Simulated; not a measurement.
## Single-point calculation of WSe

- system: WSe (Pm-3m, 2 atoms in the cell)
- method: DFT r2SCAN, scalar-relativistic, plane waves, PAW, spin-polarised

The structure was made by swapping elements on the sites of another compound; it need not be a known phase. It belongs to a series of runs on one base structure; here: caesium chloride type (Pm-3m, No. 221). Figures and captions count atoms from 1; the log counts them from 0 in places.

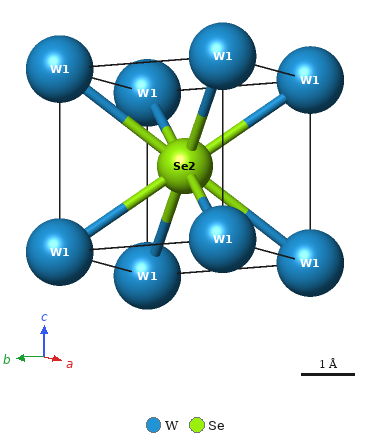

The structure as given in the input (ball-and-stick view of the cell of the calculation, seen at an oblique angle; atoms are numbered from 1 in the order of the input). Near neighbours in the crystal (not all of them lie inside the picture): W has 8 Se at 3.04 Å; Se has 8 W at 3.04 Å.

The input:
```yaml
crystal:
  lattice:
    - [3.5107168453, 0.0, 0.0]
    - [0.0, 3.5107168453, 0.0]
    - [0.0, 0.0, 3.5107168453]
  atoms:
    - { symbol: W, position: [0.0, 0.0, 0.0] }
    - { symbol: Se, position: [0.5, 0.5, 0.5] }
basis:
  ecutwfc: 500
kpoints:
  mp_grid: { grid: [6, 6, 6] }
hamiltonian:
  xc: r2scan
scf:
  occupations: { method: gaussian, width: 0.1 }
  lower_state_search: "off"
output:
  forces: true
  stress: true
  eigenvalues: true
  populations: true
magnetization:
  spin_polarized: true
```

Hardware: 1 thread of Intel Xeon (Granite Rapids), 16 GiB of memory available, shared host.

Run as:
```bash
dft run input.yaml --threads 1 --pin off --max-ram 2560MiB --backend cpu --events-out ev --progress --plain --runs-dir out
```

Log:
```
band count auto-derived: 21 (N_el = 30.0; filled up to band 15; 19 by the electrons, moments and atoms)
Engine: dft, x86_64-unknown-linux-gnu
Pseudopotentials: kind: paw
Pseudopotential: W, paw, valence charge 14, recommended cutoff 500 eV (meta_gga), W.paw
Pseudopotential: Se, paw, valence charge 16, recommended cutoff 500 eV (meta_gga), Se.paw
Functional definition: r2SCAN
  parameter k0 = 0.174
  parameter k1 = 0.065
  parameter a1 = 4.9479
  exchange = r2scan_x(k0 = k0, k1 = k1, a1 = a1)
  correlation = r2scan_c
Crystal: 2 atoms, lattice volume = 43.270 Å³
Basis set: ecut = 500 eV, 1045 PW (Γ), exchange–correlation on 108×108×108 points (64 copies of the dense FFT grid, shifted against one another)
Bands: 21, of which v1, the nominal top of the filled ones, is band 15 counted from 1 (14 counted from 0)
Symmetry: 48 space group operations
Space group: Pm-3m (ITA 221), of the structure as read, at distance tolerance 3.5e-5 Å
k-points: 20 of 216
Non-local potential: W, projectors of the file, l = 0: 3, l = 1: 2, l = 2: 2, l = 3: 1
Non-local potential: Se, projectors of the file, l = 0: 2, l = 1: 2, l = 2: 3, l = 3: 1
PAW form: soft (Blöchl's): semilocal exchange-correlation on the pseudo side does not see the compensation charge
PAW frozen core: W, regenerated for the run's functional (the file was generated under x = pbe(κ = 0.804, μ = 0.2195149727645171), c = pbe(β = 0.06672455060314922))
PAW frozen core: Se, regenerated for the run's functional (the file was generated under x = pbe(κ = 0.804, μ = 0.2195149727645171), c = pbe(β = 0.06672455060314922))
PAW one-centre angular grid: W, 590 points (default); XC on 160 Gauss nodes
PAW one-centre angular grid: Se, 590 points (default); XC on 160 Gauss nodes
Initial density: superposition of atomic densities (chi_scale 0.1, normalization cell, long waves kept (reshape's long-wave potential 0.00 eV rms))
Initial wavefunctions: pseudopotential atomic-orbital guess
Functional: x = r2scan, c = r2scan; τ floored in thin density (d = 2e-4 eV/Å³)
iter 1 solved again at ethr=7.96e-4 eV; its pass at ethr=3.10e-3 eV (dr2=2.39e-1 eV) is discarded
SCF iter   1: F=-15871.927722 eV  HF=-15870.443620 eV  |F-HF|=1.48e0  |Δ(HF+E_count)|=         —  Δρ=6.05e-2 (↑6.05e-2 ↓5.91e-2)  dr2=1.10e-1  dr2_τ=2.08e-1  dr2_m=1.39e0  M=3.081 μB ∫|m|=3.091 μB  ethr=7.96e-4  ⟨swp⟩=1.0  Hψ=2667  notcnv=0
Mixer restart at iter 1: flushing history
SCF iter   2: F=-15872.585994 eV  HF=-15872.412249 eV  |F-HF|=1.74e-1  |Δ(HF+E_count)|=         —  Δρ=1.99e-2 (↑1.99e-2 ↓1.93e-2)  dr2=1.74e-1  dr2_τ=1.92e-2  dr2_m=1.11e-1  M=2.058 μB ∫|m|=2.243 μB  β_m=0.30  ethr=3.65e-4  ⟨swp⟩=3.9  Hψ=2566  notcnv=0  defer=7
preconditioner: auto → Kerker (q_TF=auto, 2.567 Å⁻¹)  [metal: Δε(μ)=0.028 eV  Ē_g=8.825 eV  σ=0.100 eV  W_gap=0.15  n_scr=18 (ndim 8)  ℏωp=19.6 eV  f_vac=0.000  D(μ)=1.41/eV (n_scr^D=6)]
spin=Collinear: Kerker preconditioning applied to the charge; magnetization (m = ρ↑ − ρ↓) channel mixes plain (no charge-response kernel on spin).
SCF iter   3: F=-15872.670980 eV  HF=-15872.544530 eV  |F-HF|=1.26e-1  |Δ(HF+E_count)|=   1.32e-1  Δρ=1.53e-2 (↑1.53e-2 ↓1.52e-2)  dr2=8.02e-2  dr2_τ=9.97e-4  dr2_m=6.98e-2  M=1.996 μB ∫|m|=2.248 μB  β_m=0.65  ethr=3.65e-4  ⟨swp⟩=2.4  Hψ=1698  notcnv=0  defer=48
SCF iter   4: F=-15872.722915 eV  HF=-15872.728978 eV  |F-HF|=6.06e-3  |Δ(HF+E_count)|=   1.84e-1  Δρ=3.11e-3 (↑3.11e-3 ↓2.46e-3)  dr2=1.41e-2  dr2_τ=8.71e-4  dr2_m=1.00e-3  M=1.889 μB ∫|m|=2.263 μB  β_m=0.62  ethr=2.67e-4  ⟨swp⟩=2.5  Hψ=1625  notcnv=0  defer=48
SCF iter   5: F=-15872.731574 eV  HF=-15872.731025 eV  |F-HF|=5.50e-4  |Δ(HF+E_count)|=   2.05e-3  Δρ=1.49e-3 (↑1.40e-3 ↓1.49e-3)  dr2=1.71e-3  dr2_τ=3.50e-5  dr2_m=5.01e-4  M=1.889 μB ∫|m|=2.270 μB  β_m=0.81  ethr=4.70e-5  ⟨swp⟩=2.6  Hψ=1731  notcnv=0  defer=50
SCF iter   6: F=-15872.732136 eV  HF=-15872.732155 eV  |F-HF|=1.85e-5  |Δ(HF+E_count)|=   1.13e-3  Δρ=4.77e-4 (↑4.77e-4 ↓4.27e-4)  dr2=3.17e-4  dr2_τ=2.04e-6  dr2_m=1.93e-5  M=1.889 μB ∫|m|=2.270 μB  β_m=0.82  ethr=5.71e-6  ⟨swp⟩=3.0  Hψ=1621  notcnv=0  defer=50
SCF iter   7: F=-15872.732295 eV  HF=-15872.732292 eV  |F-HF|=3.16e-6  |Δ(HF+E_count)|=   1.37e-4  Δρ=1.17e-4 (↑1.03e-4 ↓1.17e-4)  dr2=1.12e-5  dr2_τ=8.94e-7  dr2_m=2.17e-6  M=1.889 μB ∫|m|=2.272 μB  β_m=0.87  ethr=1.06e-6  ⟨swp⟩=2.0  Hψ=1507  notcnv=0  defer=50
SCF iter   8: F=-15872.732306 eV  HF=-15872.732305 eV  |F-HF|=1.11e-6  |Δ(HF+E_count)|=   1.32e-5  Δρ=3.17e-5 (↑2.83e-5 ↓3.17e-5)  dr2=6.38e-7  dr2_τ=1.81e-8  dr2_m=1.03e-7  M=1.889 μB ∫|m|=2.273 μB  β_m=0.93  ethr=3.75e-8  ⟨swp⟩=3.0  Hψ=1417  notcnv=0  defer=50
iter 9 did not close the SCF: its close was put off for a magnetic moment that had not settled (scf_convergence_deferred on its scf_iter line)
SCF iter   9: F=-15872.732306 eV  HF=-15872.732306 eV  |F-HF|=4.89e-8  |Δ(HF+E_count)|=   1.41e-6  Δρ=7.33e-6 (↑7.33e-6 ↓5.79e-6)  dr2=2.61e-8  dr2_τ=9.57e-10  dr2_m=8.71e-9  M=1.889 μB ∫|m|=2.274 μB  β_m=0.97  ethr=3.33e-10  ⟨swp⟩=6.7  Hψ=3593  notcnv=0
SCF iter  10: F=-15872.732306 eV  HF=-15872.732306 eV  |F-HF|=1.62e-9  |Δ(HF+E_count)|=   6.29e-8  Δρ=1.37e-6 (↑1.21e-6 ↓1.37e-6)  dr2=8.27e-10  dr2_τ=5.80e-11  dr2_m=3.76e-10  M=1.889 μB ∫|m|=2.274 μB  ethr=8.71e-11  ⟨swp⟩=2.1  Hψ=2857  notcnv=0
SCF 1 converged in 10 iterations: F = -15872.732306 eV  dr2 = 8.27e-10
  greatest PAW one-centre occupation: 1.000 electrons in one spin orbital (limit 2), on the Se atom at site 1 (counted from 0), in its partial waves of l = 2
```

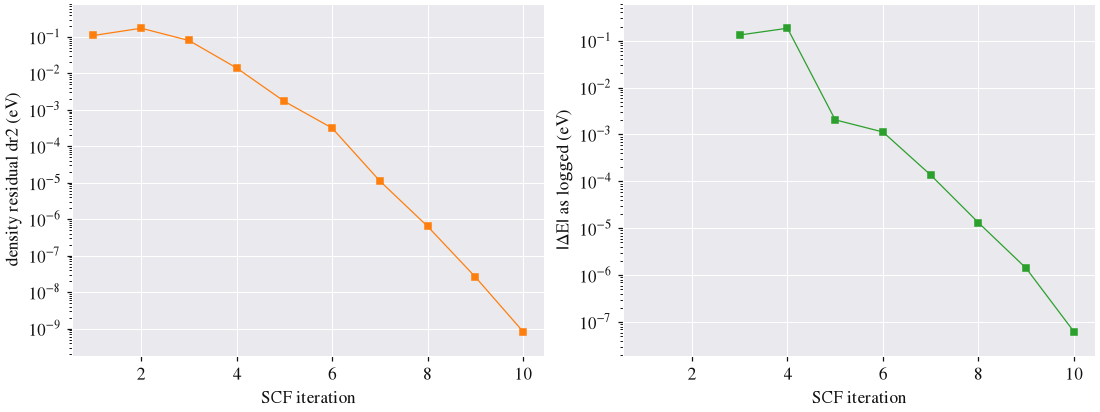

Convergence of the self-consistent field: density residual dr2 and size of the energy change against the SCF iteration. The residual falls almost steadily, with no more than small rises.

```
SCF converged after 10 iterations
Magnetization: 1.8889 μB (15.9444 up, 14.0556 down)
Absolute magnetization: 2.2633 μB (∫|ρ↑−ρ↓|, with the PAW one-centre terms)
Spin contamination: 0.0760 ħ² per cell (⟨S²⟩ above its minimum at these occupations)
Per-site moments (μB) at R_I (Å): [(1.675303079562974, 1.2541526140785526), (-0.1717265420894461, 1.2541526140785526)]
Free energy (F): -15872.732306 eV
Harris-Foulkes:  -15872.732306 eV  (|F-HF|=1.62e-9)
Internal energy: -15872.730017 eV  (E = F + TS)
E sigma→0 (E₀):  -15872.731162 eV
Entropy (-TS):   -0.002289 eV (-1.145 meV/atom)
Fermi energy:    13.487963 eV
--- Per-component energies (eV) ---
  E_band       = -547.590386
  E_kinetic    = 559.221641
  E_local      = -2975.381860  (includes V_loc(G=0)·N_el)
  E_nonlocal   = -589.182559
  E_hartree    = 1363.792492
  E_xc         = -341.504097
  E_vxc        = -358.124410  (∫ρ·V_xc dr)
  E_paw        = -10520.450554  (= ΣΔE_a)
  E_vpaw       = 69.616449  (= ΣTr[D̂ρ^β])
  E_aug_tail   = -0.000270  (compensation charges beyond the density's cutoff)
  E_vtau       = 18.675153  (kinetic-family band-sum trace: ∫τ·v_τ [+ j·A + Jᵃ·Aᵃ] dr)
  E_ewald      = -3366.872092
  E_core_change = -2.352719  (= ΣΔE_core)
  E_smearing   = -0.002289  (= −TS)
  E_closure    = -0.000000  (closes the sum)
  Σ components = -15872.732306   (vs F -15872.732306, Δ=0.00e0)
--- Forces (eV/Å), atoms counted from 1 ---
  atom   1  W     -0.00000000     0.00000000    -0.00000000
  atom   2  Se     0.00000000     0.00000000    -0.00000000
  max |Σ_I F_I| component: 2.63e-31 eV/Å
--- Stress (GPa, compression-positive) ---
      -25.569295      -0.000000       0.000000
        0.000000     -25.569295      -0.000000
        0.000000       0.000000     -25.569295
  P = ⅓ Tr σ = -25.5693 GPa (-255.693 kbar)
--- Band table (eV; the first three rows and the last of 40) ---
  k-point 0 ↑: bands = ["-63.4915", "-36.2518", "-36.2518", "-36.2518", "-36.2501", "-36.2501", "-27.1912", "-27.1912", "-27.1912", "-1.9435", "10.6103", "10.6103", "11.3130", "11.3130", "11.3130", "12.2950", "13.0660", "13.0660", "13.0660", "22.5382", "22.5382"]
  k-point 1 ↑: bands = ["-63.4911", "-36.2519", "-36.2519", "-36.2518", "-36.2501", "-36.2497", "-27.2095", "-27.1896", "-27.1896", "-1.7142", "8.6801", "10.7368", "10.7975", "10.7975", "11.6138", "13.1149", "13.7894", "13.7894", "14.3588", "21.6578", "22.9944"]
  k-point 2 ↑: bands = ["-63.4901", "-36.2522", "-36.2522", "-36.2517", "-36.2501", "-36.2488", "-27.2458", "-27.1864", "-27.1864", "-1.1728", "6.5062", "10.1621", "10.1621", "11.0148", "13.1643", "13.2157", "15.0141", "15.0141", "16.1082", "20.2788", "20.8891"]
  k-point 19 ↓: bands = ["-62.5805", "-36.2737", "-36.2737", "-36.2737", "-36.2726", "-36.2726", "-25.9516", "-25.9516", "-25.9516", "0.1104", "7.7538", "7.7538", "7.7538", "15.8252", "15.8252", "15.9159", "15.9159", "15.9159", "17.6082", "17.6082", "17.6082"]
--- Löwdin populations: 2 sites ---
  site symbol       q [e]    m [muB]
     0      W     13.5806     2.0906
     1     Se     16.2506    -0.2599
  spilling = 0.005627 (of n_electrons = 30.000000)
```

File populations.tsv:
```
# site	symbol	l	j	q_up	q_dn
# orbitals = lowdin
# n_electrons = 30.000000
# spilling = 0.005627
0	W	0_5S	-	0.997220	0.996909
0	W	0_6S	-	0.419208	0.297234
0	W	1_5P	-	2.999304	2.998482
0	W	2_5D	-	3.419857	1.452406
1	Se	0_4S	-	0.975547	0.920191
1	Se	1_4P	-	2.019829	2.335149
1	Se	2_3D	-	4.999959	4.999899
```

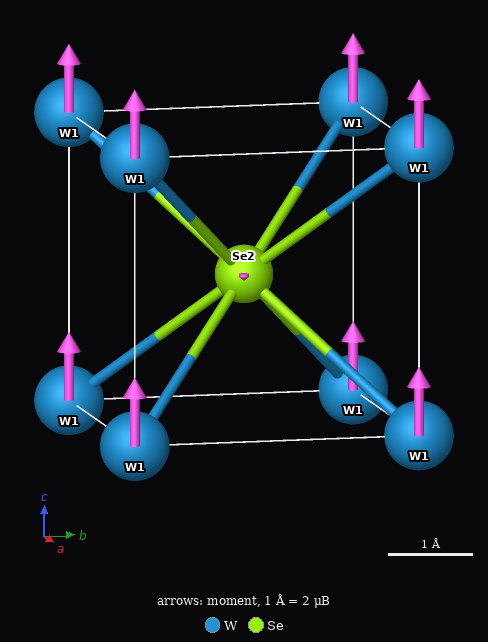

Magnetic moments of the sites as pink arrows (ball-and-stick view of the cell of the calculation, seen slightly off an axis; atoms are numbered from 1 in the order of the input); small moments hardly show. The run is collinear, so the axis drawn is arbitrary. Site moments: W1 (1.68 μB); Se2 (−0.17 μB). They are counted near the atoms and needn't add up to the moment of the cell.

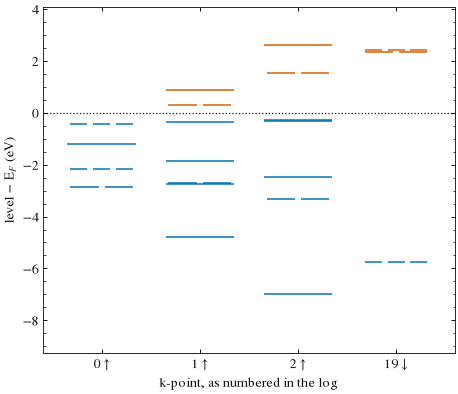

Kohn–Sham levels near the Fermi level (dotted) at the few k-points that the log prints; levels within 0.02 eV of each other stand side by side. The system is metallic on the full mesh.

Key numbers:

```json
{"quantity": "outcome", "value": "converged"}
{"quantity": "space group (tolerance 0.01 Å)", "value": "Pm-3m (221)"}
{"quantity": "electrons treated", "value": "30"}
{"quantity": "free energy", "value": "−15872.7323 eV"}
{"quantity": "Fermi energy", "value": "13.488 eV"}
{"quantity": "gap on the k-point mesh", "value": "none (metallic)"}
{"quantity": "net moment of the cell", "value": "1.89 μB"}
{"quantity": "integrated absolute moment", "value": "2.26 μB"}
{"quantity": "pressure", "value": "−25.57 GPa"}
{"quantity": "largest force (length of the vector)", "value": "under 0.001 eV/Å"}
{"quantity": "wall time", "value": "4.1 s"}
{"quantity": "peak memory", "value": "0.44 GiB"}
```

The electronic state found may not be the lowest one. Warnings of the run: spin is on but no starting moments are given. Spin–orbit coupling is left out, which matters for W. The cell is under a tension of 26 GPa at this level, so it is not at its equilibrium volume.
